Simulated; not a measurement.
# A small benchmark: atomisation enthalpy at 298 K

10 molecules holding Si, Ge, B, Al, Ga, P or As; the atomisation enthalpy at 298 K in kJ/mol, computed less measured. Shapes, held fixed at every level: PBE0-D4/def2-TZVP. Flexible molecules stand in one conformer, not always the lowest. Thermal terms are harmonic and unscaled (PBE0-D4/def2-TZVP); the spin-orbit lowering of the free atoms is taken from their spectra. Programs: an electronic-structure code. Measured values: CRC Handbook of Chemistry and Physics, NIST-JANAF tables.

Levels: A = SPW92/def2-TZVPP; B = PBE-D4/def2-TZVPP; C = r2SCAN/STO-3G; D = CCSD(T)/def2-TZVPP.

```
                       molecule  from tabulated heats     A    B     C    D
              BOF (SMILES O=BF)                  1501  +243  +41   +98  -73
SiO2 (silicon dioxide molecule)                  1254  +234  +31  -219  -88
       BCl3 (boron trichloride)                  1337  +245  +64  +229  -47
   BClF2 (chlorodifluoroborane)                  1736  +303  +60  +199  -47
              BHF2 (SMILES FBF)                  1681  +255  +36  +240  -40
       B(OH)O (oxoborinic acid)                  1847  +310  +54   +75  -76
          SiH3Cl (chlorosilane)                  1367  +129  -26  +431  -35
           GeH4 (SMILES [GeH4])                  1153  +142  -14  +677  +16
         SiH3I (SMILES [SiH3]I)                  1213  +131  -16  +469  -24
         PH2(PH2) (diphosphine)                  1484  +220  +10  +464  -62
```

(1) Sum up the errors.

Results:

(1) 
| level | kind | mean error | mean absolute error | worst case |
| --- | --- | --- | --- | --- |
| SPW92/def2-TZVPP | LDA | +221.2 | 221.2 | B(OH)O |
| PBE-D4/def2-TZVPP | GGA | +24.0 | 35.2 | BCl3 |
| r2SCAN/STO-3G | meta-GGA | +266.3 | 310.1 | GeH4 |
| CCSD(T)/def2-TZVPP | coupled cluster or CI | -47.6 | 50.8 | SiO2 |

On this set PBE-D4/def2-TZVPP has the smallest mean absolute error and r2SCAN/STO-3G the largest. SPW92/def2-TZVPP is too high in 10 of 10; PBE-D4/def2-TZVPP is too high in 7 of 10; r2SCAN/STO-3G is too high in 9 of 10; CCSD(T)/def2-TZVPP is too low in 9 of 10. The heats of SiH3Cl (chlorosilane), PH2(PH2) (diphosphine) come from older tables and can be uncertain by 10 kJ/mol or more. The molecules' own spin-orbit lowering is left out, so errors for iodides read a little too negative. Heats of the atoms come from ATcT where it has them, that of boron, 570 kJ/mol, from recent work. The levels differ in basis as well as in method. The tabulated values of BOF, SiO2, BClF2, BHF2, B(OH)O, SiH3I are in doubt (older tables, estimates, or at odds with other calculations) and kept here. Over the 4 molecules whose values aren't doubted the mean absolute errors are A 184.0; B 28.5; C 450.2; D 40.0. Correlated wave functions converge slowly with the basis. T1 is large for SiO2 (0.024), so single-reference values are less sure there. For atoms past krypton def2 sets carry core potentials with scalar relativity. All-electron rows are non-relativistic unless named. Relativity is left out for Ge. Outer-core shells of Ge, I are correlated, in sets that cover them unevenly. The set is small.

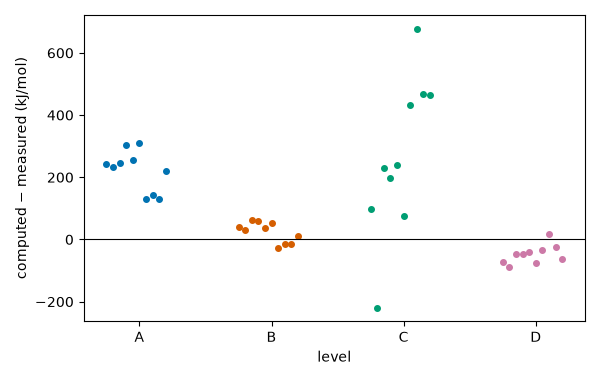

Errors of each level, one point a molecule.

Timing: 87 timed runs behind this needed 0.2 to 46 s of wall time each (median 1.8 s), on 1 to 4 threads of various AMD EPYC, Arm Neoverse and Intel Xeon processors (where recorded). For example: PBE-D4/def2-TZVPP single point (10 runs), 0.6 to 1.5 s each on 2 to 4 threads; CCSD(T)/def2-TZVPP single point (10 runs), 2.2 to 13 s each on 2 to 4 threads; PBE0-D4/def2-TZVP vibrational analysis (10 runs), 11 to 46 s each on 2 to 4 threads. Each time covers all that its run computed. Some hosts were shared, so the times are rough. The program was a development build.
